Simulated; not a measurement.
# Simulated scanning tunnelling microscopy of Cu(221)

Constant-current images of Cu(221), simulated with PBE, 24 × 8 k-points in the plane, at a sample bias of −1.2 V and +1.2 V. Heights count from the topmost atom.

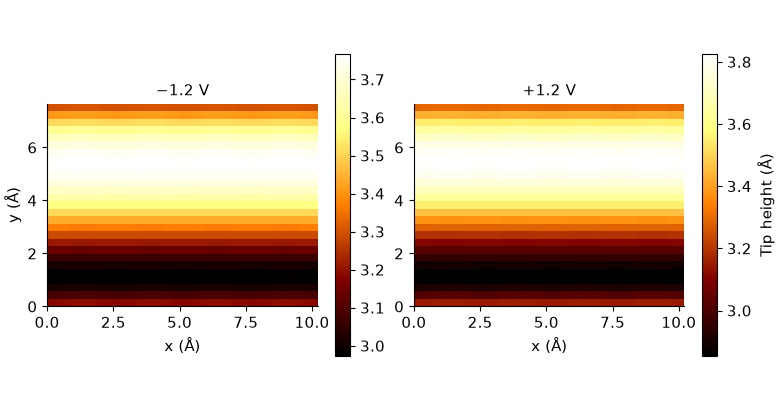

At −1.2 V, where electrons tunnel out of filled states of the sample, the tip stands highest along rows of Cu atoms, the edges of this face's steps, and its height varies by 0.79 Å. At +1.2 V, where electrons tunnel into empty states of the sample, the tip stands highest along rows of Cu atoms, the edges of this face's steps, and its height varies by 0.97 Å. Both polarities show the maximum at the same kind of site. The images rest on the density of states at the tip's centre (Tersoff–Hamann), without a real tip's shape or forces.

Cost of the run (SCF and DOS, PBE, Cu, 15 atoms, k-mesh 24×8×1, cutoff 420 eV): 5.4 min of wall time on 4 threads of Arm Neoverse V2, shared host.
